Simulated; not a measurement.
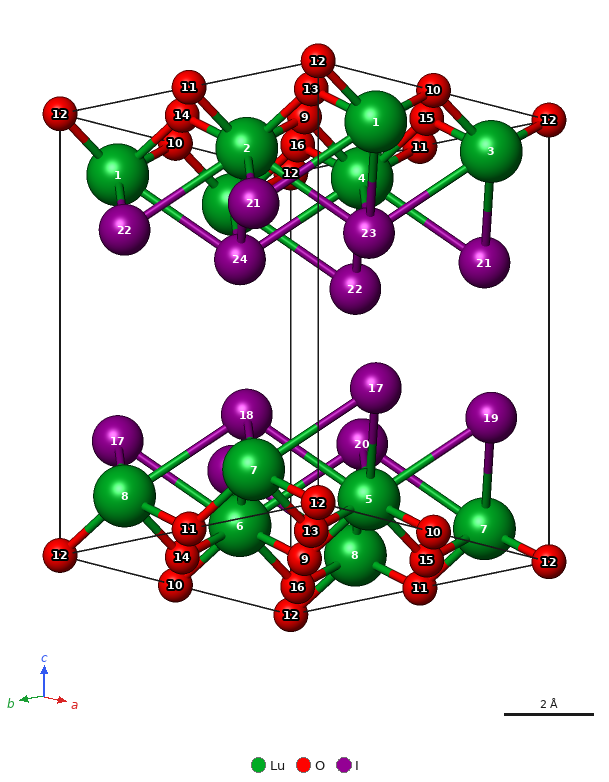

*The input geometry (ball-and-stick view of the cell of the calculation, seen at an oblique angle; atoms are numbered from 1 in the order of the input). An atom can appear more than once, as a periodic image.*

## Single-point calculation, with input and output: LuIO (part 1 of 2)

System: LuIO (P4/nmm, 24 atoms in the cell).
Method: DFT PBE+U, scalar-relativistic, plane waves, PAW, Ueff = 4 eV on O p, no spin polarisation.

The structure was built on a prototype by a generator; it need not be a known phase. It belongs to a series of runs on one base structure; here: the perfect crystal in a cell of 24 atoms. Figures and captions count atoms from 1; the log counts them from 0 in places.

What the program printed:
```
Lu: projections on atomic orbitals take those of the free atom [Kr 4d10] 4f14 5s2 5p6 5d1 6s2, of charge +0.00 (hamiltonian.pseudopotentials.projection_atoms); the dataset's partial waves leave at most 5.1e-5 of an orbital's norm unspanned inside its sphere
O: projections on atomic orbitals take those of the free atom [He] 2s2 2p4, of charge +0.00 (hamiltonian.pseudopotentials.projection_atoms); the dataset's partial waves leave at most 1.9e-8 of an orbital's norm unspanned inside its sphere
I: projections on atomic orbitals take those of the free atom [Kr] 4d10 5s2 5p5, of charge +0.00 (hamiltonian.pseudopotentials.projection_atoms); the dataset's partial waves leave at most 9.4e-6 of an orbital's norm unspanned inside its sphere
Engine: dft, x86_64-unknown-linux-gnu
Pseudopotentials: kind: paw
Pseudopotential: Lu, paw, valence charge 25, recommended cutoff 420 eV (normal), Lu.paw
Pseudopotential: O, paw, valence charge 6, recommended cutoff 420 eV (normal), O.paw
Pseudopotential: I, paw, valence charge 17, recommended cutoff 420 eV (normal), I.paw
Functional definition: PBE
  parameter kappa = 0.804
  parameter beta = 0.06672455060314922
  exchange = pbe_x(kappa = kappa, mu = beta*pi^2/3)
  correlation = pbe_c(beta = beta)
Crystal: 24 atoms, lattice volume = 618.565 Å³
Basis set: ecut = 420 eV, 12083 PW (Γ), exchange–correlation on 108×108×144 points (8 copies of the dense FFT grid, shifted against one another)
Bands: 231, of which v1, the nominal top of the filled ones, is band 192 counted from 1 (191 counted from 0)
Symmetry: 64 space group operations
Space group: P4/nmm (ITA 129), of the structure as read, at distance tolerance 8.5e-5 Å
k-points: 6 of 8
Non-local potential: Lu, projectors of the file, l = 0: 3, l = 1: 2, l = 2: 2, l = 3: 3
Non-local potential: O, projectors of the file, l = 0: 2, l = 1: 2, l = 2: 1
Non-local potential: I, projectors of the file, l = 0: 2, l = 1: 2, l = 2: 2, l = 3: 2
PAW form: soft (Blöchl's): semilocal exchange-correlation on the pseudo side does not see the compensation charge
PAW one-centre angular grid: Lu, 590 points (default); XC on 64 Gauss nodes
PAW one-centre angular grid: O, 110 points (default); XC on 64 Gauss nodes
PAW one-centre angular grid: I, 590 points (default); XC on 64 Gauss nodes
Initial density: superposition of atomic densities (chi_scale 0.1, normalization cell, long waves of neutral atoms under a Hubbard term (reshape's long-wave potential 0.65 eV rms, cloud 3.26 Å wide))
Initial wavefunctions: pseudopotential atomic-orbital guess
Functional: x = pbe(κ = 0.804, μ = 0.2195149727645171), c = pbe(β = 0.06672455060314922)
SCF iter   1: F=—  HF=-182561.530007 eV  |F-HF|=—  |Δ(HF+E_count)|=         —  Δρ=9.05e-2  dr2=2.02e2  ethr=3.10e-3  ⟨swp⟩=5.3  Hψ=5485  notcnv=0  defer=13
preconditioner: auto → Resta (q_TF=auto, 2.520 Å⁻¹)  ε∞=4.9  [insulator: Δε(μ)=0.259 eV  Ē_g=11.658 eV  σ=0.020 eV  W_gap=1.00  n_scr=156 (ndim 8)  ℏωp=23.1 eV  f_vac=0.188  D(μ)=0.00/eV (n_scr^D=0)  ε∞_Penn≈4.9]
SCF iter   2: F=—  HF=-182534.173494 eV  |F-HF|=—  |Δ(HF+E_count)|=    2.74e1  Δρ=2.49e-2  dr2=3.35e0  ethr=3.10e-3  ⟨swp⟩=5.3  Hψ=3579  notcnv=0  defer=201
SCF iter   3: F=—  HF=-182532.359171 eV  |F-HF|=—  |Δ(HF+E_count)|=    1.81e0  Δρ=2.07e-2  dr2=2.70e0  ethr=8.72e-4  ⟨swp⟩=6.0  Hψ=4296  notcnv=0  defer=201
SCF iter   4: F=—  HF=-182531.531156 eV  |F-HF|=—  |Δ(HF+E_count)|=   8.28e-1  Δρ=9.83e-3  dr2=6.74e-1  ethr=7.04e-4  ⟨swp⟩=4.0  Hψ=3218  notcnv=0  defer=202
SCF iter   5: F=—  HF=-182531.774117 eV  |F-HF|=—  |Δ(HF+E_count)|=   2.43e-1  Δρ=4.24e-3  dr2=8.60e-2  ethr=1.76e-4  ⟨swp⟩=4.2  Hψ=3805  notcnv=0  defer=202
SCF iter   6: F=—  HF=-182531.785548 eV  |F-HF|=—  |Δ(HF+E_count)|=   1.14e-2  Δρ=2.70e-3  dr2=4.24e-2  ethr=2.24e-5  ⟨swp⟩=3.2  Hψ=2553  notcnv=0  defer=202
SCF iter   7: F=—  HF=-182531.777264 eV  |F-HF|=—  |Δ(HF+E_count)|=   8.28e-3  Δρ=5.54e-4  dr2=2.74e-3  ethr=1.11e-5  ⟨swp⟩=3.2  Hψ=2225  notcnv=0  defer=202
SCF iter   8: F=—  HF=-182531.778515 eV  |F-HF|=—  |Δ(HF+E_count)|=   1.25e-3  Δρ=2.07e-4  dr2=4.94e-4  ethr=7.13e-7  ⟨swp⟩=2.8  Hψ=2700  notcnv=0  defer=202
SCF iter   9: F=—  HF=-182531.778862 eV  |F-HF|=—  |Δ(HF+E_count)|=   3.47e-4  Δρ=6.67e-5  dr2=3.79e-5  ethr=1.29e-7  ⟨swp⟩=2.8  Hψ=2912  notcnv=0  defer=202
SCF iter  10: F=—  HF=-182531.779695 eV  |F-HF|=—  |Δ(HF+E_count)|=   8.33e-4  Δρ=2.27e-5  dr2=5.25e-6  ethr=9.87e-9  ⟨swp⟩=2.5  Hψ=2812  notcnv=0  defer=202
SCF iter  11: F=—  HF=-182531.779705 eV  |F-HF|=—  |Δ(HF+E_count)|=   9.62e-6  Δρ=1.13e-5  dr2=8.09e-7  ethr=1.37e-9  ⟨swp⟩=2.8  Hψ=3048  notcnv=0  defer=202
SCF iter  12: F=-182531.779705 eV  HF=-182531.779705 eV  |F-HF|=6.51e-8  |Δ(HF+E_count)|=   6.96e-7  Δρ=2.81e-6  dr2=6.34e-8  ethr=2.60e-11  ⟨swp⟩=16.7  Hψ=12222  notcnv=0
SCF 1 converged in 12 iterations: F = -182531.779705 eV  dr2 = 6.34e-8
  greatest PAW one-centre occupation: 0.999 electrons in one spin orbital (limit 2), on the I atom at site 19 (counted from 0), in its partial waves of l = 2
```

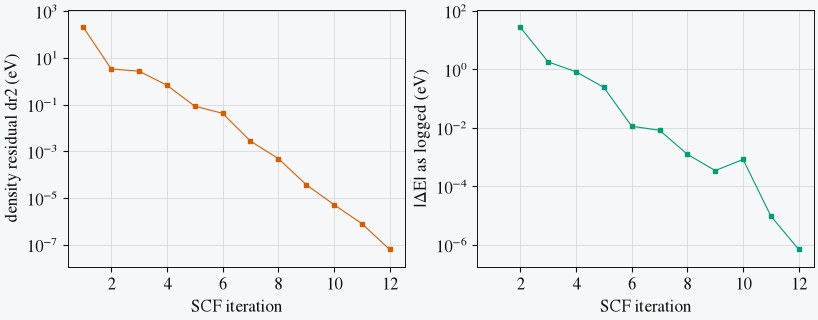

*Convergence of the self-consistent field: density residual dr2 and size of the energy change against the SCF iteration.*

The residual falls at every step.

```
SCF converged after 12 iterations
Free energy (F): -182531.779705 eV
Harris-Foulkes:  -182531.779705 eV  (|F-HF|=6.51e-8)
Internal energy: -182531.779705 eV  (E = F + TS)
E sigma→0 (E₀):  -182531.779705 eV
Fermi energy:    9.377648 eV
--- Per-component energies (eV) ---
  E_band       = -3717.483778
  E_kinetic    = 6268.696847
  E_local      = -110893.388914  (includes V_loc(G=0)·N_el)
  E_nonlocal   = 4272.985215
  E_hartree    = 50669.445004
  E_xc         = -3369.524824
  E_vxc        = -3860.656902  (∫ρ·V_xc dr)
  E_hubbard    = 12.732413  (on-site DFT+U / exact-exchange correction)
  E_vhub       = -55.423603  (the Hubbard potential's part of the band-sum identity)
  E_paw        = -98788.350964  (= ΣΔE_a)
  E_vpaw       = -788.575804  (= ΣTr[D̂ρ^β])
  E_aug_tail   = 0.020256  (compensation charges beyond the density's cutoff)
  E_ewald      = -30704.394737
  E_smearing   = -0.000000  (= −TS)
  E_closure    = 0.000000  (closes the sum)
  Σ components = -182531.779705   (vs F -182531.779705, Δ=0.00e0)
--- Forces (eV/Å), atoms counted from 1 ---
  atom   1  Lu    -0.00000000     0.00000000     0.00664676
  atom   2  Lu    -0.00000000     0.00000000     0.00664676
  atom   3  Lu    -0.00000000     0.00000000     0.00664676
  atom   4  Lu    -0.00000000     0.00000000     0.00664676
  atom   5  Lu     0.00000000    -0.00000000    -0.00664676
  atom   6  Lu     0.00000000    -0.00000000    -0.00664676
  atom   7  Lu     0.00000000     0.00000000    -0.00664676
  atom   8  Lu     0.00000000     0.00000000    -0.00664676
  atom   9  O      0.00000000     0.00000000    -0.00000000
  atom  10  O      0.00000000    -0.00000000     0.00000000
  atom  11  O     -0.00000000     0.00000000     0.00000000
  atom  12  O      0.00000000     0.00000000     0.00000000
  atom  13  O      0.00000000     0.00000000     0.00000000
  atom  14  O      0.00000000     0.00000000     0.00000000
  atom  15  O      0.00000000    -0.00000000    -0.00000000
  atom  16  O      0.00000000     0.00000000    -0.00000000
  atom  17  I     -0.00000000    -0.00000000     0.00682165
  atom  18  I     -0.00000000     0.00000000     0.00682165
  atom  19  I     -0.00000000    -0.00000000     0.00682165
  atom  20  I     -0.00000000     0.00000000     0.00682165
  atom  21  I     -0.00000000     0.00000000    -0.00682165
  atom  22  I     -0.00000000     0.00000000    -0.00682165
  atom  23  I     -0.00000000     0.00000000    -0.00682165
  atom  24  I     -0.00000000     0.00000000    -0.00682165
  max |Σ_I F_I| component: 1.04e-17 eV/Å
--- Stress (GPa, compression-positive) ---
        0.182972      -0.000000      -0.000000
        0.000000       0.182972       0.000000
        0.000000      -0.000000       0.010059
  P = ⅓ Tr σ = 0.1253 GPa (1.253 kbar)
--- Band table (eV; the first three rows and the last of 6) ---
  k-point 0: bands = ["-47.1271", "-47.1241", "-47.1241", "-47.1229", "-47.1229", "-47.1229", "-47.1229", "-47.1137", "-35.9462", "-35.9462", "-35.9460", "-35.9460", "-35.9457", "-35.9457", "-35.9457", "-35.9457", "-35.9452", "-35.9452", "-35.9443", "-35.9443", "-35.9443", "-35.9443", "-35.9426", "-35.9426", "-35.9302", "-35.9302", "-35.9302", "-35.9302", "-35.9302", "-35.9302", "-35.9302", "-35.9302", "-35.9297", "-35.9297", "-35.9297", "-35.9297", "-35.9297", "-35.9297", "-35.9297", "-35.9297",
      "-35.9247", "-35.9247", "-35.9241", "-35.9241", "-35.9241", "-35.9241", "-35.9235", "-35.9235", "-18.1690", "-18.1502", "-18.1502", "-18.1502", "-18.1502", "-18.1490", "-18.1490", "-17.9568", "-17.9568", "-17.8656", "-17.8656", "-17.8510", "-17.8048", "-17.8048", "-17.8048", "-17.8048", "-17.7696", "-17.7696", "-17.7696", "-17.7696", "-17.7603", "-17.7603", "-17.6937", "-17.6937", "-9.0609", "-8.5402", "-8.5073", "-8.5073", "-8.5073", "-8.5073", "-8.1980", "-8.1980",
      "-4.0173", "-3.9978", "-3.6200", "-3.6200", "-3.6200", "-3.6200", "-3.2725", "-3.2725", "2.3968", "2.3968", "2.7079", "3.1326", "3.1326", "3.3453", "3.3453", "3.3453", "3.3453", "3.4749", "3.4749", "3.4749", "3.4749", "3.6539", "3.6539", "3.6539", "3.6539", "3.7320", "3.7948", "3.7948", "3.8846", "3.8846", "3.9570", "3.9570", "4.1577", "4.1622", "4.1622", "4.1622", "4.1622", "4.1915", "4.1915", "4.1966",
      "4.2035", "4.2099", "4.2099", "4.2167", "4.2167", "4.2167", "4.2167", "4.2173", "4.2173", "4.2185", "4.2185", "4.2185", "4.2185", "4.2200", "4.2200", "4.2452", "4.2452", "4.2473", "4.2473", "4.2473", "4.2473", "4.2490", "4.2709", "4.2709", "4.2746", "4.2785", "4.2785", "4.2865", "4.2865", "4.3163", "4.3163", "4.3163", "4.3163", "4.3435", "4.5152", "4.5152", "4.5152", "4.5152", "4.6552", "4.6552",
      "4.6552", "4.6552", "4.7572", "4.7572", "5.0912", "5.0912", "5.3288", "5.3288", "5.3288", "5.3288", "5.5590", "5.5815", "5.5815", "5.6308", "5.6308", "5.6879", "5.6879", "6.4362", "6.4362", "6.4362", "6.4362", "6.7976", "6.7976", "6.9194", "7.3284", "7.3284", "7.4788", "7.4788", "7.7426", "7.7426", "7.7426", "7.7426", "11.0123", "11.0123", "11.1407", "11.4187", "12.3395", "12.4708", "12.6273", "12.6273",
      "12.6273", "12.6273", "12.6405", "12.6405", "12.8125", "12.8126", "12.8126", "12.8126", "12.9754", "12.9754", "13.0394", "13.1427", "13.1427", "13.4046", "13.4046", "13.4046", "13.4046", "13.4588", "13.4588", "13.4588", "13.4588", "13.8280", "13.9591", "13.9591", "13.9591", "13.9591", "14.0431", "14.7453", "14.9836", "14.9836", "15.0224"]
```

Time and hardware: the PBE+U single point behind this (24 atoms in its input) needed 7.3 s on 8 threads of Intel Xeon 6975P-C (Granite Rapids), with a peak memory of 3.9 GiB. Command: `dft run input.yaml --threads 8 --pin off --max-ram 14336MiB --backend cpu --events-out ev --progress --plain --runs-dir out`. The host was shared with other jobs. The program was a development build.
